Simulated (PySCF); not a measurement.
# C4H6BNO3: what the fields show

Input file:

```
{"job": {"kind": "uv", "xc": "wB97X-D", "basis": "def2-SVPD", "nstates": 8, "ntriplets": 3}, "charge": 0, "multiplicity": 1}
C     -1.752414     0.552690     0.147692
C     -0.446443    -0.030017    -0.397473
C     -0.687249    -0.625100    -1.705936
N     -0.871414    -1.108677    -2.724186
C      0.200959    -1.088373     0.555647
O      1.470525    -0.575059     0.870413
B      1.637567     0.635158     0.220992
O      2.730655     1.399326     0.304452
O      0.539410     0.984246    -0.520849
H     -2.111715     1.328774    -0.523685
H     -2.503490    -0.229523     0.229438
H     -1.569872     0.992290     1.125391
H     -0.381923    -1.204399     1.474824
H      0.313832    -2.062694     0.068709
H      3.427158     1.039347     0.852660
```

Command:

```sh
OMP_NUM_THREADS=1 python probes_run.py task.json out
```

Geometry: GFN2-xTB.

The calculation used PySCF, wB97X-D/def2-SVPD, SCF density, gas phase.

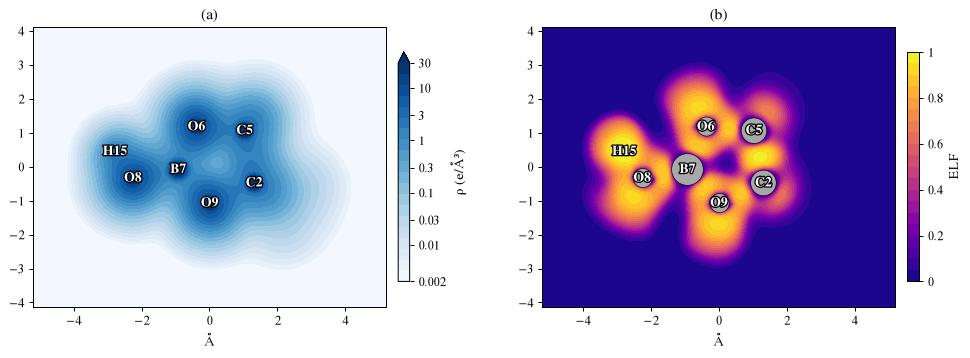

Figure 1. (a) total electron density; (b) electron localisation function on the plane of atoms C5, C2 and O9. Grey discs cover the atomic cores in the ELF map.

Question: What do the fields say about this system?

Answer: The plane passes through C, O, B and H nuclei. B–O (1.34 Å): ρ is about 2.3 e/Å³ halfway; the ELF peaks at about 0.90 between the atoms, as expected for a polar covalent bond. C–O (1.41 Å): the density is about 2.1 e/Å³ at the midpoint, with its minimum of 1.8 e/Å³ about 0.5 Å from C; the ELF peaks at about 0.90 between the atoms, as expected for a shared but strongly polarised pair. O–H (0.96 Å): ρ at the midpoint is about 3.8 e/Å³; the ELF climbs to about 1 towards the hydrogen, as it does in any bond to H (a covalent bond by its length). B–O (1.38 Å): ρ at the midpoint is about 2 e/Å³; the ELF peaks at about 0.90 between the atoms (a shared but strongly polarised pair). The ELF also peaks beside O9, O8 and O6, away from the bonds: lone-pair regions.

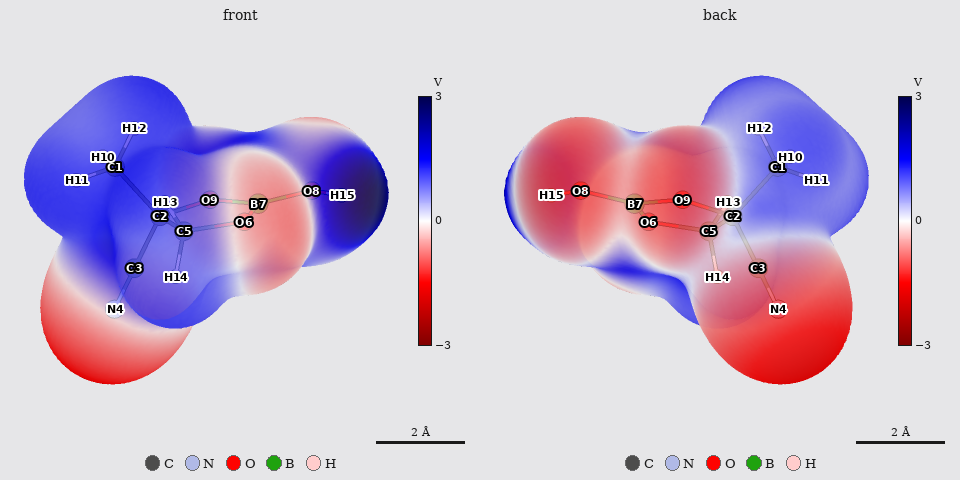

Figure 2. The electrostatic potential painted on the density surface at 0.002 e/bohr³, seen from the front and from behind; red is negative and blue positive.

Question: Which sites attract a positive test charge, and which a negative one?

Answer: A positive charge is drawn to the negative regions and a negative charge to the positive ones. The most negative region (about −1.7 V) lies over N4, the most positive (about +2.9 V) over H15. N4 is a likely acceptor of a hydrogen bond.

Question: What dipole moment does the calculation give?

Answer: Its dipole moment is 4.22 D.

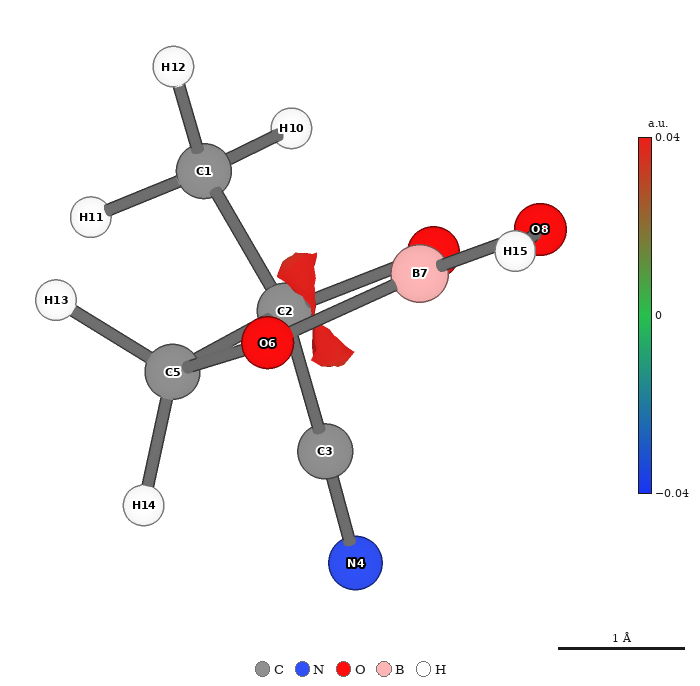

Figure 3. Non-covalent interaction (NCI) plot: the surface where the reduced density gradient is 0.5, for densities under 0.05 a.u., coloured by sign(λ₂)ρ; seen at an oblique angle.

Question: What holds or crowds the atoms apart from the covalent bonds?

Answer: Inside the ring or cage of C2, C5, O6, B7 and O9: steric crowding (red) (×2).

Cost: the TDDFT wB97X-D/def2-SVPD run behind this (15 atoms in its input) took 2.1 min on one thread of Arm Neoverse N1, with a peak memory of 1 GiB. The host was shared with other jobs.
